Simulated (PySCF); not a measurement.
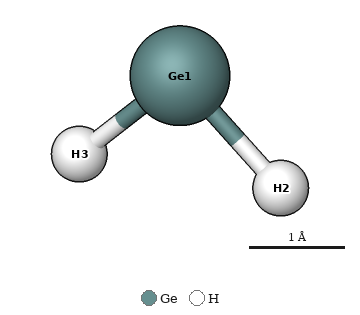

The input geometry (ball-and-stick view, seen at a tilt; atoms are numbered from 1 in the order of the input). Sticks mark near contacts.

**Run report: GeH2, single-point calculation**

System: GeH2.
Method: RKS PBE0-D4/def2-TZVPP, density fitting (PySCF 2.14.0).

The geometry comes from this level: PBE0-D4/def2-TZVP.

## The input
```python
import json, numpy as np
from pyscf import gto, scf, dft, mp, cc
EV, BOHR = 27.211386245988, 0.529177210903
mol = gto.M(atom="""
Ge -1.228784 0.892912 0.649436
H -2.105001 0.816521 -0.680717
H -0.593749 2.276141 0.173932
""", basis="def2-tzvpp", charge=0, spin=0, max_memory=7225, verbose=0)
def mean_field(mol, dm=None):
    mf = dft.RKS(mol, xc="pbe0").density_fit()
    mf.conv_tol = 1e-9; mf.grids.level = 4
    mf.kernel(dm0=dm)
    if not mf.converged: mf = mf.newton().run(mf.mo_coeff, mf.mo_occ)
    assert mf.converged
    return mf
def d4(mol):
    from pyscf.dispersion.dftd4 import DFTD4Dispersion
    real = gto.M(atom=[(mol.atom_pure_symbol(i), mol.atom_coord(i)) for i in range(3)], unit='B', charge=mol.charge, spin=None, basis='def2-svp', verbose=0)
    r = DFTD4Dispersion(real, xc="pbe0", atm=True).get_dispersion(grad=True); return r["energy"], r["gradient"]
def energy_and_gradient(mol, dm=None):
    mf = mean_field(mol, dm); e, g = d4(mol)
    return mf, (mf.e_tot + e) * EV, (mf.nuc_grad_method().kernel()[:3] + g) * EV / BOHR
out = {}
mf = mean_field(mol); e = d4(mol)[0]
out.update(energy=(mf.e_tot + e) * EV, converged=True, dispersion=e * EV)
out['s2'] = mf.spin_square()[0]; out['nelec'] = mol.nelec
print(f"Total energy {out['energy']:.6f} eV, <S^2> {out['s2']:.4f}")
json.dump(out, open("out.json", "w"), default=float)
```

Machine: 4 threads of AMD EPYC, 23 GiB of memory available, shared host.

Command:
```bash
OMP_NUM_THREADS=4 python run.py
```

## Log
```
Total energy -56541.905952 eV, <S^2> 0.0000
```

## Summary

```tsv
quantity	value
outcome	converged
total energy	−56541.9060 eV
dispersion energy	−0.0189 eV
wall time	1.4 s (CPU time 3.4 s)
peak memory	0.3 GiB
```
